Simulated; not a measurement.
# States layer by layer in MoGe₂N₄ bilayer

The density of states of MoGe₂N₄ bilayer, projected onto the atoms of each layer (PBE-D3(BJ), 18 × 18 k-points in the plane). Symbols along the top name the layers, the dashed line is the valence edge. The brightest or darkest 1 % of values share one colour.

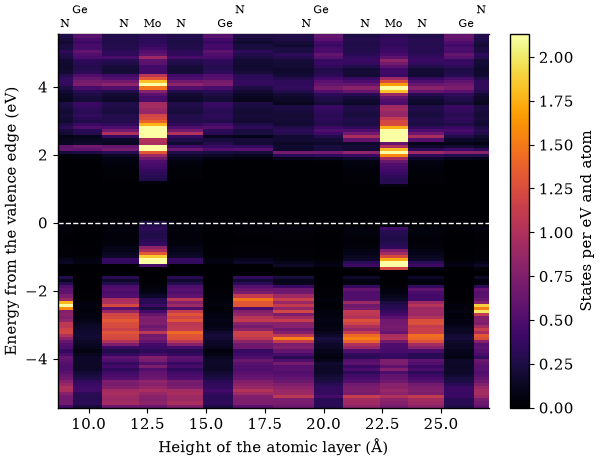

On this mesh of k-points the gap is 1.06 eV, and no layer has states in it. In the top 1 eV of the valence band the Mo layer at 12.7 Å has the most states per atom (0.61 per eV), in the lowest 1 eV of the conduction band the Mo layer at 23.0 Å (0.54). The sheet is a model: the run doesn't tell whether it can be made.

Values given without a source come from calculations.

Run time: 78 s on 4 threads of Arm Neoverse V2, shared host (SCF, bands and DOS, PBE-D3(BJ), Ge2MoN4, 14 atoms, k-mesh 18×18×1, cutoff 420 eV).
